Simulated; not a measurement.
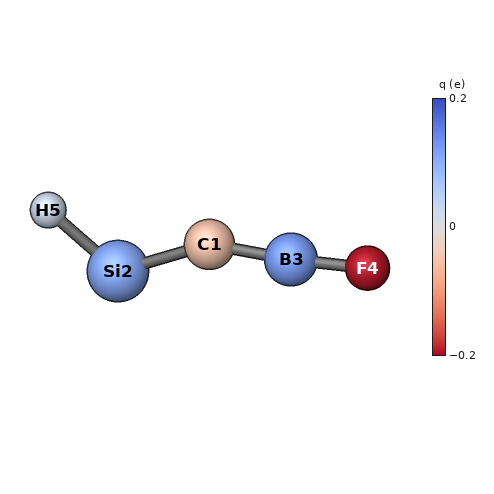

Atoms are coloured by their Mulliken charges. The species is neutral and a spin doublet. The geometry was computed by an optimisation with PBE0-D4/def2-TZVP. No frequency run is at hand to confirm it as a minimum. Level of theory: UKS PBE0-D4/def2-TZVP.

List the Mulliken charges.

```tsv
atom	value (e)
C1	−0.05
Si2	0.10
B3	0.12
F4	−0.19
H5	0.02
```

Mulliken values depend strongly on the basis set and can even reverse the polarity of a bond.

Time and hardware: the PBE0-D4/def2-TZVP run behind this (5 atoms in its input) took 23 s of wall time on 2 threads of Arm Neoverse V2. The host was shared with other jobs. The program was a development build.
